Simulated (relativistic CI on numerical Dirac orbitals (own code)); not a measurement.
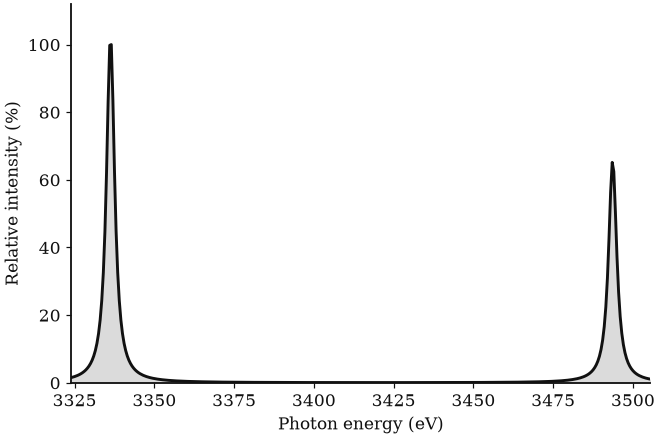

M₄,₅ X-ray absorption of Th⁴⁺, [Rn], in a field of C2v symmetry with B20 = 1,690, B22 = −710, B40 = 340, B42 = 1,960, B44 = 790, B60 = −2,630, B62 = 900, B64 = 20, B66 = −810 cm⁻¹ (Wybourne parameters). Multiplet model: relativistic Dirac–Coulomb–Breit theory, one configuration a step, Slater integrals scaled by 0.8, 80 K, Voigt broadening (Lorentzian 3 eV, Gaussian 0.5 eV full widths), computed with a radial Dirac CI code.

> What does the spectrum show?

The main maxima lie at 3336.3 eV (100) and 3493.6 eV (65), heights in % of the largest; the centroid is at 3397.8 eV. The lower edge holds 0.61 of the intensity (branching ratio, edges parted at 3415 eV), and the core spin-orbit splitting of the orbitals is 163 eV. The ground state has S = 0.00.

Caveat: free-ion energies, so absolute edge positions are off by a few eV from solids.
